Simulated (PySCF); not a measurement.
**C$_{6}$H$_{10}$: NMR shielding calculation**

- system: C$_{6}$H$_{10}$ (2-ethyl-1,3-butadiene), SMILES C=CC(=C)CC
- method: GIAO PBE0/pcSseg-1 NMR shielding, non-relativistic, gas phase (PySCF 2.14.0)

The geometry comes from this level: GFN2-xTB. Figures and captions count atoms from 1; the log counts them from 0 in places.

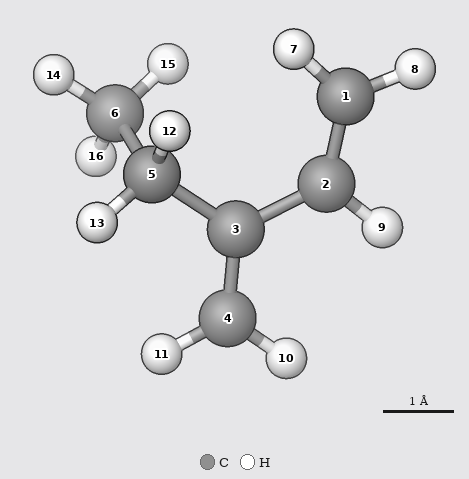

*The structure as given in the input (ball-and-stick view, seen at a tilt; atoms are numbered from 1 in the order of the input).*

Bond lengths as drawn: C–C 1.33 to 1.53 Å and C–H 1.08 to 1.09 Å.

Input
```
{"job": {"kind": "nmr", "xc": "PBE0", "basis": "pcSseg-1", "pop": false}, "charge": 0, "multiplicity": 1}
C      1.258700    -1.286212     1.209833
C      0.973911     0.010473     1.173872
C      0.319080     0.727783     0.088171
C      0.118890     2.041997     0.186758
C     -0.155241    -0.033773    -1.119925
C     -1.479494    -0.744342    -0.834383
H      1.024746    -1.960164     0.403869
H      1.747713    -1.727183     2.062009
H      1.245371     0.629209     2.020793
H      0.427567     2.602894     1.053230
H     -0.361094     2.603106    -0.597247
H      0.598328    -0.763958    -1.420050
H     -0.296879     0.661569    -1.949387
H     -1.822388    -1.278287    -1.718029
H     -1.367030    -1.454850    -0.019336
H     -2.239779    -0.019320    -0.551591
```

The first line tells a small driver script what to run in PySCF; the rest is the geometry in Å.

Run on 1 CPU thread, shared host.

Launch command:
```bash
OMP_NUM_THREADS=1 python <driver script> task.json out
```

The program's output
```
coarse grid: 12720 points
cycle   1  E = -234.2113851902  dE =  5.745e-01  |g| = 3.965e-01  |ddm| = 3.484e+00
cycle   2  E = -234.2135562583  dE = -2.171e-03  |g| = 3.977e-01  |ddm| = 7.242e-01
cycle   3  E = -234.2556263052  dE = -4.207e-02  |g| = 3.547e-02  |ddm| = 3.697e-01
cycle   4  E = -234.2557531431  dE = -1.268e-04  |g| = 2.689e-02  |ddm| = 4.848e-02
cycle   5  E = -234.2559238609  dE = -1.707e-04  |g| = 6.463e-03  |ddm| = 2.436e-02
cycle   6  E = -234.2559339703  dE = -1.011e-05  |g| = 1.482e-03  |ddm| = 6.730e-03
cycle   7  E = -234.2559345262  dE = -5.559e-07  |g| = 2.486e-04  |ddm| = 1.525e-03
final grid: 120968 points
cycle   8  E = -234.2938890275  dE = -4.599e-05  |g| = 8.180e-03  |ddm| = 3.389e-02
cycle   9  E = -234.2938867104  dE =  2.317e-06  |g| = 8.733e-03  |ddm| = 1.473e-02
cycle  10  E = -234.2939066133  dE = -1.990e-05  |g| = 1.275e-03  |ddm| = 8.104e-03
cycle  11  E = -234.2939070045  dE = -3.912e-07  |g| = 2.921e-04  |ddm| = 1.249e-03
cycle  12  E = -234.2939070248  dE = -2.029e-08  |g| = 8.722e-05  |ddm| = 2.883e-04
cycle  13  E = -234.2939070267  dE = -1.867e-09  |g| = 2.506e-05  |ddm| = 9.735e-05
cycle  14  E = -234.2939070268  dE = -1.400e-10  |g| = 9.872e-06  |ddm| = 2.862e-05
```

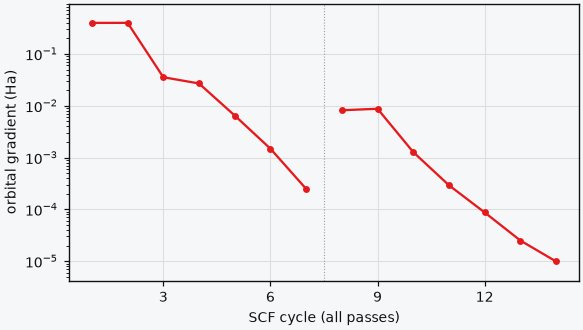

*Convergence of the self-consistent field: orbital gradient against the SCF cycle. The dotted line marks the change from a coarse to the final integration grid.*

The first 7 cycles use a coarse grid, the final grid takes over at cycle 8, and the field converges after 14 cycles in all.

```
converged SCF energy = -234.2939070268

GIAO shielding tensors (ppm)
atom      isotropic    diamagn.    paramagn.     s11        s22        s33       span
  0 C       67.157     256.721    -189.564    -39.973     71.313    170.131    210.104
  1 C       41.184     253.147    -211.963    -72.008     51.042    144.519    216.527
  2 C       29.365     260.207    -230.842    -88.964     16.309    160.749    249.714
  3 C       62.466     253.175    -190.708    -35.352     79.468    143.283    178.635
  4 C      156.760     246.708     -89.948    144.010    155.411    170.858     26.848
  5 C      168.479     248.059     -79.580    152.296    166.564    186.578     34.282
  6 H       26.223      33.418      -7.195     23.484     24.952     30.233      6.749
  7 H       26.264      29.062      -2.797     24.434     25.271     29.088      4.654
  8 H       25.126      32.032      -6.907     23.419     23.588     28.370      4.951
  9 H       26.456      31.482      -5.026     23.848     25.349     30.172      6.323
 10 H       26.326      31.778      -5.452     23.345     25.001     30.631      7.286
 11 H       29.203      31.935      -2.731     26.308     27.839     33.463      7.155
 12 H       29.520      31.738      -2.217     25.362     28.441     34.758      9.397
 13 H       30.552      29.374       1.178     26.631     27.450     37.576     10.945
 14 H       30.262      31.405      -1.143     25.335     30.529     34.923      9.589
 15 H       30.840      30.685       0.154     26.826     29.347     36.346      9.520
```

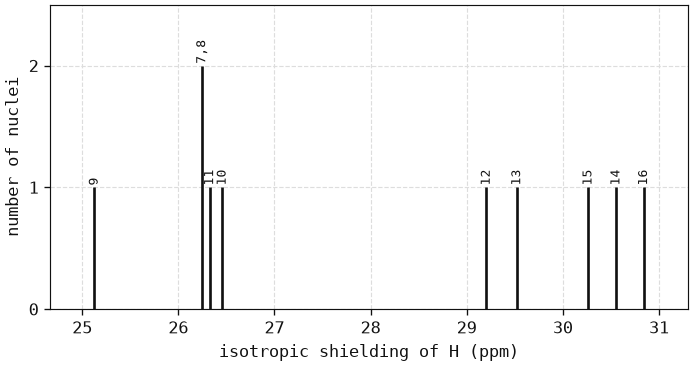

*Isotropic shieldings of the hydrogen nuclei in this fixed geometry, labelled by atom number; shielding grows to the right, so chemical shift grows to the left.*

The least shielded is H9 (25.1 ppm), the most shielded H16 (30.8 ppm).

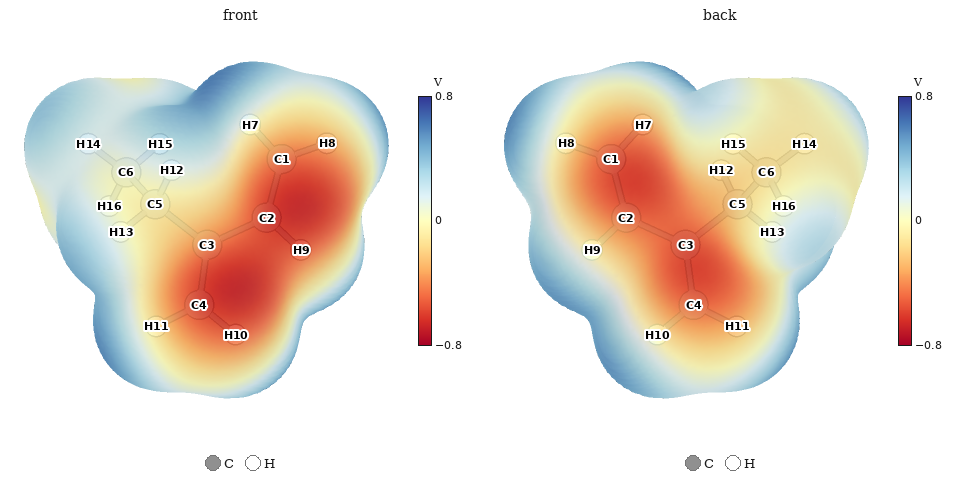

*The electrostatic potential painted on the density surface at 0.001 e/bohr³, seen face on and from behind; the colour scale runs from red (negative) to blue (positive).*

Its dipole moment is 0.28 D.

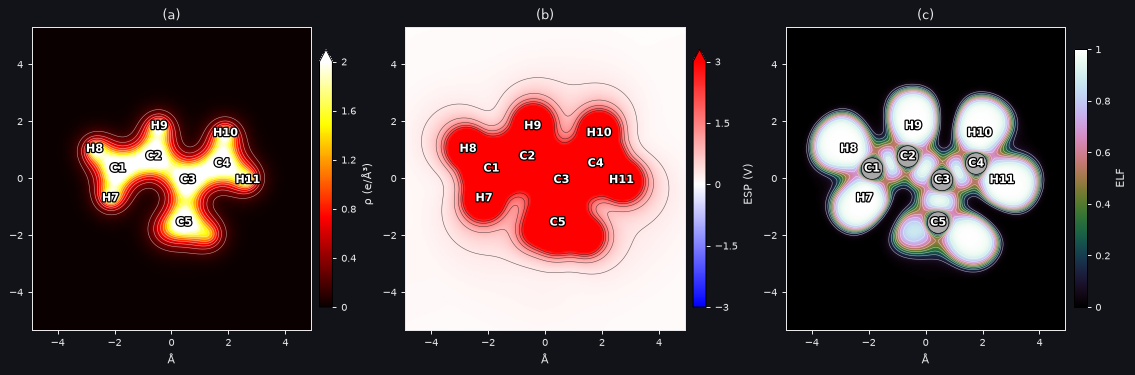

*(a) total electron density; (b) electrostatic potential; (c) electron localisation function on the plane of atoms C3, C2 and H9. Grey discs, where drawn, cover atomic cores.*

C–C (1.50 Å): ρ at the midpoint is about 1.7 e/Å³; the ELF peaks at about 0.95 between the atoms (a shared electron pair). The potential has no marked negative region in this plane.

Results in brief

```tsv
quantity	value
outcome	converged
total energy	−234.293907 hartree
HOMO	−6.70 eV
LUMO	−0.75 eV
dipole moment	0.28 D
isotropic shielding, C	29.4 to 168.5 ppm
isotropic shielding, H	25.1 to 30.8 ppm
wall time	20 s
peak memory	0.75 GiB
```

Notes

Settings chosen away from the usual ones: PBE0/pcSseg-1.

Hardware used: one thread of Arm Neoverse V1. The machine was shared with other jobs.
